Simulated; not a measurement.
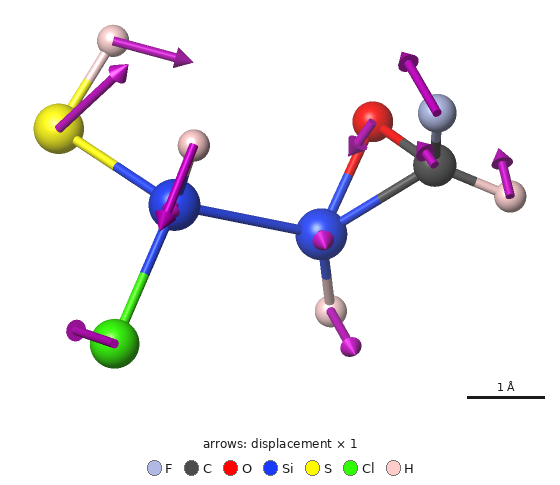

A relaxation of CH4ClFOSSi2. The starting structure is drawn; purple arrows show the displacements, at their true length. The two geometries are superimposed by the best rigid fit.

The picture is a ball-and-stick view, seen face on.

The run was meant to prepare an end point of a later path (torsion) calculation, from a guessed geometry; whether the relaxed structure still is that end point isn't judged here.

The calculation used RKS PBE0/def2-SVP. Settings: no spin polarisation; force threshold 0.015 eV/Å; at most 40 steps.

What happened in the run?

After 29 accepted moves (31 points after the start) the energy has fallen by 61.3 kJ/mol. The largest force component goes from 2.1 to 0.012 eV/Å. The line search rejected the trial steps at points 23, 26 of the run, counted from 0. The S atom moves most after the best rigid fit: 1.53 Å. Largest moves by element: S 1.53 Å, Cl 1.42 Å, H 1.32 Å, F 1.29 Å, O 0.62 Å, C 0.49 Å. Among the contacts that change: Si–Si 2.247 → 2.334 Å, C–F 1.429 → 1.350 Å, H–Si 1.560 → 1.488 Å, C–O 1.453 → 1.394 Å. Among the angles between lasting bonds that change: O–Si–H 105.4° → 114.1°, Si–Si–S 114.1° → 105.7°, O–C–H 122.1° → 114.6°. Among other motions, torsion angles change about S–Si by about 85°, Si–Si by about 80°.

Run time: the PBE0/def2-SVP relaxation behind this (11 atoms in its input) took 2 min of wall time on 2 threads of Intel Xeon 6975P-C (Granite Rapids), with a peak memory of 0.41 GiB. Launch command: `dft run input.yaml --threads 2 --pin off --max-ram 3072MiB --backend cpu --events-out ev --progress --plain --runs-dir out`. The host was shared, so the time is rough. The program was a development build.
